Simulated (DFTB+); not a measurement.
# C5H12S (3-Methyl-1-butanethiol): DFTB2

What is the energy change on altering one bond length of C5H12S (3-Methyl-1-butanethiol) at DFTB2? 

The results are computed with DFTB+ 25.1.

13 further runs of the same task are left out: 1 that didn't finish, 12 set aside as unsound or not needed.

**1. Starting point**

C5H12S: 18 atoms, total charge 0, spin state singlet. As SMILES, `CC(C)CCS`. Geometry: relaxed at GFN2-xTB. This is one conformer, not always the lowest.

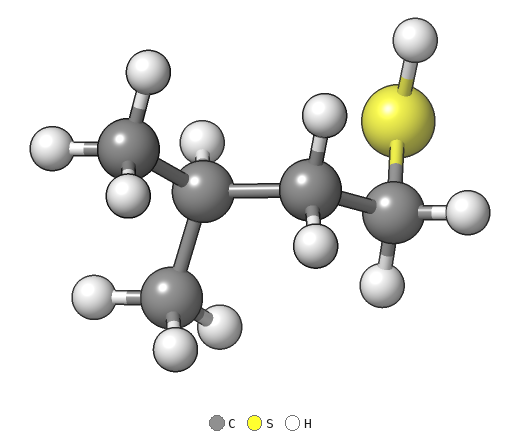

Viewed from a chosen angle; carbon grey, sulfur yellow, hydrogen white.

**2. Energy and forces at DFTB2**

dftb_in.hsd

```
# DFTB2 energy and gradient
Geometry = {
  TypeNames = {
    "C" "S" "H"
  }
  TypesAndCoordinates [Angstrom] = {
    1 0.544780 -0.602300 1.839790
    1 -0.209980 -0.108490 0.607360
    1 -1.340400 -1.075920 0.265850
    1 0.765400 0.059650 -0.563060
    1 0.177350 0.778000 -1.768160
    2 -0.373610 2.479960 -1.390750
    3 -0.133090 -0.707430 2.683440
    3 0.999270 -1.571330 1.642470
    3 1.331110 0.095660 2.119170
    3 -0.645620 0.870610 0.834260
    3 -1.990170 -1.210610 1.127360
    3 -1.947690 -0.700880 -0.553690
    3 -0.938460 -2.047560 -0.015620
    3 1.109090 -0.925290 -0.891400
    3 1.640650 0.617000 -0.216760
    3 0.906320 0.842530 -2.576730
    3 -0.713790 0.276080 -2.140530
    3 0.818850 2.930320 -1.002990
  }
}
Hamiltonian = DFTB {
  SCC = Yes
  SlaterKosterFiles = Type2FileNames {
    Prefix = "slakos/"
    Separator = ""
    Suffix = ".spl"
    LowerCaseTypeName = Yes
  }
  MaxAngularMomentum = {
    C = "p"
    S = "d"
    H = "s"
  }
  SCCTolerance = 1e-08
  MaxSCCIterations = 300
  Filling = Fermi {
    Temperature [K] = 300
  }
  SpinPolarisation = Colinear {
    UnpairedElectrons = 0
  }
  SpinConstants = {
    ShellResolvedSpin = No
    C = -0.023
    S = -0.016
    H = -0.072
  }
}
Analysis = {
  PrintForces = Yes
}
Options = {
  WriteResultsTag = Yes
}
InputVersion = 25.1
```

Run with:

```sh
$ dftb+ > output.log
```

What it wrote:

```text
|  DFTB+ development version (commit: a23bfb2)

Reading input file 'dftb_in.hsd'
Parser version: 14

--------------------------------------------------------------------------------
Reading SK-files:
./slakos/cc.spl
./slakos/cs.spl
./slakos/ch.spl
./slakos/ss.spl
./slakos/sh.spl
./slakos/hh.spl
Done.

Processed input in HSD format written to 'dftb_pin.hsd'

Starting initialization...
--------------------------------------------------------------------------------
OpenMP threads:              1
Chosen random seed:          440103609
Current stacksize:           unlimited
Mode:                        Static calculation
Self consistent charges:     Yes
SCC-tolerance:                 0.100000E-07
Max. scc iterations:                    300
Shell resolved Hubbard:      No
Spin polarisation:           Yes
Nr. of up electrons:            19.000000
Nr. of down electrons:          19.000000
Periodic boundaries:         No
Electronic solver:           Relatively robust
Mixer:                       Broyden mixer
Mixing parameter:                  0.200000
Nr. of chrg. vec. in memory:            300
Max. SCC-cycles:                        300
Electronic temperature:              0.950045E-03 H      0.258520E-01 eV
Initial charges:             Set automatically (system chrg:   0.000E+00)
Included shells:             C:  s, p
                             S:  s, p, d
                             H:  s
Spin coupling constants:     C   1(s)-1(s):  -0.230000E-01
                             C   1(s)-2(p):  -0.230000E-01
                             C   2(p)-1(s):  -0.230000E-01
                             C   2(p)-2(p):  -0.230000E-01
                             S   1(s)-1(s):  -0.160000E-01
                             S   1(s)-2(p):  -0.160000E-01
                             S   1(s)-3(d):  -0.160000E-01
                             S   2(p)-1(s):  -0.160000E-01
                             S   2(p)-2(p):  -0.160000E-01
                             S   2(p)-3(d):  -0.160000E-01
                             S   3(d)-1(s):  -0.160000E-01
                             S   3(d)-2(p):  -0.160000E-01
                             S   3(d)-3(d):  -0.160000E-01
                             H   1(s)-1(s):  -0.720000E-01
Extra options:
                             Mulliken analysis
                             Force calculation
Force type                   original

--------------------------------------------------------------------------------

***  Geometry step: 0

 iSCC Total electronic   Diff electronic      SCC error
    1   -0.15719160E+02    0.00000000E+00    0.49577564E+00
    2   -0.15722564E+02   -0.15719160E+02    0.10691658E+00
    3   -0.15724489E+02   -0.34047811E-02    0.68772982E-01
    4   -0.15725851E+02   -0.19244282E-02    0.62859585E-02
    5   -0.15725866E+02   -0.13626205E-02    0.87890058E-03
    6   -0.15725866E+02   -0.14368075E-04    0.43443870E-03
    7   -0.15725866E+02   -0.14375044E-06    0.49435705E-04
    8   -0.15725866E+02   -0.13821212E-06    0.95042593E-05
    9   -0.15725866E+02   -0.11784032E-08    0.57957711E-05
   10   -0.15725866E+02   -0.63646866E-11    0.71174361E-06
   11   -0.15725866E+02   -0.48121507E-11    0.10610104E-06
   12   -0.15725866E+02   -0.36237680E-12    0.28168918E-07
   13   -0.15725866E+02   -0.88817842E-14    0.14896857E-07
   14   -0.15725866E+02    0.35527137E-14    0.98664182E-09

Total Energy:                      -15.5416059628 H         -422.9086 eV
Extrapolated to 0K:                -15.5416059628 H         -422.9086 eV
Total Mermin free energy:          -15.5416059628 H         -422.9086 eV
Force related energy:              -15.5416059628 H         -422.9086 eV

--------------------------------------------------------------------------------
--------------------------------------------------------------------------------
SCC                                    +       0.01 ( 86.3%)       0.02 ( 85.7%)
--------------------------------------------------------------------------------
Missing                                +       0.00 ( 13.7%)       0.00 ( 14.3%)
Total                                  =       0.02 (100.0%)       0.02 (100.0%)
--------------------------------------------------------------------------------
```

detailed.out:

```text
Fermi distribution function

Calculation with static geometry

********************************************************************************
 iSCC Total electronic   Diff electronic      SCC error
   14   -0.15725866E+02    0.35527137E-14    0.98664182E-09
********************************************************************************

 Total charge:     0.00000000

 Atomic gross charges (e)
 Atom           Charge
    1      -0.19385658
    2       0.00369560
    3      -0.19195245
    4      -0.10233226
    5      -0.05107878
    6      -0.22376541
    7       0.05984041
    8       0.05896546
    9       0.05695983
   10       0.05554175
   11       0.05912090
   12       0.06074883
   13       0.05751775
   14       0.05447323
   15       0.05126036
   16       0.05515315
   17       0.06681653
   18       0.12289170

Nr. of electrons (up):     19.00000000
Atom populations (up)
 Atom       Population
    1       2.09692829
    2       1.99815220
    3       2.09597622
    4       2.05116613
    5       2.02553939
    6       3.11188270
    7       0.47007980
    8       0.47051727
    9       0.47152008
   10       0.47222912
   11       0.47043955
   12       0.46962559
   13       0.47124113
   14       0.47276339
   15       0.47436982
   16       0.47242343
   17       0.46659174
   18       0.43855415

l-shell populations (up)
 Atom Sh.   l       Population
    1   1   0       0.62862614
    1   2   1       1.46830215
    2   1   0       0.59758618
    2   2   1       1.40056602
    3   1   0       0.62803772
    3   2   1       1.46793850
    4   1   0       0.61507555
    4   2   1       1.43609058
    5   1   0       0.62661768
    5   2   1       1.39892171
    6   1   0       0.89948885
    6   2   1       2.20082169
    6   3   2       0.01157217
    7   1   0       0.47007980
    8   1   0       0.47051727
    9   1   0       0.47152008
   10   1   0       0.47222912
   11   1   0       0.47043955
   12   1   0       0.46962559
   13   1   0       0.47124113
   14   1   0       0.47276339
   15   1   0       0.47436982
   16   1   0       0.47242343
   17   1   0       0.46659174
   18   1   0       0.43855415

Orbital populations (up)
 Atom Sh.   l   m       Population  Label
    1   1   0   0       0.62862614  s
    1   2   1  -1       0.49164576  p_y
    1   2   1   0       0.48680377  p_z
    1   2   1   1       0.48985262  p_x
    2   1   0   0       0.59758618  s
    2   2   1  -1       0.47722683  p_y
    2   2   1   0       0.46075012  p_z
    2   2   1   1       0.46258907  p_x
    3   1   0   0       0.62803772  s
    3   2   1  -1       0.48845273  p_y
    3   2   1   0       0.49225225  p_z
    3   2   1   1       0.48723352  p_x
    4   1   0   0       0.61507555  s
    4   2   1  -1       0.48020892  p_y
    4   2   1   0       0.46999613  p_z
    4   2   1   1       0.48588554  p_x
    5   1   0   0       0.62661768  s
    5   2   1  -1       0.44467555  p_y
    5   2   1   0       0.47786185  p_z
    5   2   1   1       0.47638430  p_x
    6   1   0   0       0.89948885  s
    6   2   1  -1       0.57493256  p_y
    6   2   1   0       0.94155712  p_z
    6   2   1   1       0.68433201  p_x
    6   3   2  -2       0.00616548  d_xy
    6   3   2  -1       0.00759280  d_yz
    6   3   2   0       0.00157346  d_z2
    6   3   2   1       0.00137829  d_xz
    6   3   2   2      -0.00513786  d_x2-y2
    7   1   0   0       0.47007980  s
    8   1   0   0       0.47051727  s
    9   1   0   0       0.47152008  s
   10   1   0   0       0.47222912  s
   11   1   0   0       0.47043955  s
   12   1   0   0       0.46962559  s
   13   1   0   0       0.47124113  s
   14   1   0   0       0.47276339  s
   15   1   0   0       0.47436982  s
   16   1   0   0       0.47242343  s
   17   1   0   0       0.46659174  s
   18   1   0   0       0.43855415  s

Nr. of electrons (down):     19.00000000
Atom populations (down)
 Atom       Population
    1       2.09692829
    2       1.99815220
    3       2.09597622
    4       2.05116613
    5       2.02553939
    6       3.11188270
    7       0.47007980
    8       0.47051727
    9       0.47152008
   10       0.47222912
   11       0.47043955
   12       0.46962559
   13       0.47124113
   14       0.47276339
   15       0.47436982
   16       0.47242343
   17       0.46659174
   18       0.43855415

l-shell populations (down)
 Atom Sh.   l       Population
    1   1   0       0.62862614
    1   2   1       1.46830215
    2   1   0       0.59758618
    2   2   1       1.40056602
    3   1   0       0.62803772
    3   2   1       1.46793850
    4   1   0       0.61507555
    4   2   1       1.43609058
    5   1   0       0.62661768
    5   2   1       1.39892171
    6   1   0       0.89948885
    6   2   1       2.20082169
    6   3   2       0.01157217
    7   1   0       0.47007980
    8   1   0       0.47051727
    9   1   0       0.47152008
   10   1   0       0.47222912
   11   1   0       0.47043955
   12   1   0       0.46962559
   13   1   0       0.47124113
   14   1   0       0.47276339
   15   1   0       0.47436982
   16   1   0       0.47242343
   17   1   0       0.46659174
   18   1   0       0.43855415

Orbital populations (down)
 Atom Sh.   l   m       Population  Label
    1   1   0   0       0.62862614  s
    1   2   1  -1       0.49164576  p_y
    1   2   1   0       0.48680377  p_z
    1   2   1   1       0.48985262  p_x
    2   1   0   0       0.59758618  s
    2   2   1  -1       0.47722683  p_y
    2   2   1   0       0.46075012  p_z
    2   2   1   1       0.46258907  p_x
    3   1   0   0       0.62803772  s
    3   2   1  -1       0.48845273  p_y
    3   2   1   0       0.49225225  p_z
    3   2   1   1       0.48723352  p_x
    4   1   0   0       0.61507555  s
    4   2   1  -1       0.48020892  p_y
    4   2   1   0       0.46999613  p_z
    4   2   1   1       0.48588554  p_x
    5   1   0   0       0.62661768  s
    5   2   1  -1       0.44467555  p_y
    5   2   1   0       0.47786185  p_z
    5   2   1   1       0.47638430  p_x
    6   1   0   0       0.89948885  s
    6   2   1  -1       0.57493256  p_y
    6   2   1   0       0.94155712  p_z
    6   2   1   1       0.68433201  p_x
    6   3   2  -2       0.00616548  d_xy
    6   3   2  -1       0.00759280  d_yz
    6   3   2   0       0.00157346  d_z2
    6   3   2   1       0.00137829  d_xz
    6   3   2   2      -0.00513786  d_x2-y2
    7   1   0   0       0.47007980  s
    8   1   0   0       0.47051727  s
    9   1   0   0       0.47152008  s
   10   1   0   0       0.47222912  s
   11   1   0   0       0.47043955  s
   12   1   0   0       0.46962559  s
   13   1   0   0       0.47124113  s
   14   1   0   0       0.47276339  s
   15   1   0   0       0.47436982  s
   16   1   0   0       0.47242343  s
   17   1   0   0       0.46659174  s
   18   1   0   0       0.43855415  s

Spin  up
Fermi level:                        -0.1267338151 H           -3.4486 eV
Band energy:                        -7.5715356651 H         -206.0320 eV
TS:                                  0.0000000000 H            0.0000 eV
Band free energy (E-TS):            -7.5715356651 H         -206.0320 eV
Extrapolated E(0K):                 -7.5715356651 H         -206.0320 eV
Input / Output electrons (up):     19.0000000000     19.0000000000

Spin  down
Fermi level:                        -0.1267338151 H           -3.4486 eV
Band energy:                        -7.5715356651 H         -206.0320 eV
TS:                                  0.0000000000 H            0.0000 eV
Band free energy (E-TS):            -7.5715356651 H         -206.0320 eV
Extrapolated E(0K):                 -7.5715356651 H         -206.0320 eV
Input / Output electrons (down):     19.0000000000     19.0000000000

Energy H0:                         -15.7329130191 H         -428.1143 eV
Energy SCC:                          0.0070469061 H            0.1918 eV
Energy SPIN:                         0.0000000000 H            0.0000 eV
Total Electronic energy:           -15.7258661130 H         -427.9226 eV
Repulsive energy:                    0.1842601502 H            5.0140 eV
Total energy:                      -15.5416059628 H         -422.9086 eV
Extrapolated to 0:                 -15.5416059628 H         -422.9086 eV
Total Mermin free energy:          -15.5416059628 H         -422.9086 eV
Force related energy:              -15.5416059628 H         -422.9086 eV

Non-constrained calculation

SCC converged

Total Forces
    1     -0.007093802476      0.004493778679     -0.011168117276
    2      0.005771329955     -0.015389171241     -0.002635115678
    3      0.010168955825      0.008886113007      0.003355687680
    4     -0.013342454155      0.004870981104     -0.001295070421
    5     -0.004013850698      0.005028919331      0.011791147050
    6     -0.008926402027     -0.000084770565     -0.001101878390
    7     -0.003465443250     -0.001000441279      0.005329898127
    8      0.003032467562     -0.005434938542      0.000037132065
    9      0.004684512654      0.003675548698      0.001662894360
   10     -0.004861709006      0.010398556082      0.003084435465
   11     -0.004074637744     -0.001441877819      0.004769789273
   12     -0.003224674722      0.001979857331     -0.005393201322
   13      0.001179693448     -0.005771326630     -0.001772581058
   14      0.004420475893     -0.007373877480     -0.002018107829
   15      0.007388365346      0.002520897472      0.002357911653
   16      0.005990193082     -0.004030438003     -0.006720855131
   17     -0.004107592841     -0.008779367415     -0.004699896622
   18      0.010474573154      0.007451557269      0.004415928054

Maximal derivative component:        0.153892E-01 au

Dipole moment:    0.36948831   -0.34911074    0.07977806 au
Dipole moment:    0.93914569   -0.88735105    0.20277563 Debye
```

It took 0.08 s on 1 thread of Intel Xeon 6975P-C (Granite Rapids), shared host.

(Continued in part 2 of 2.)
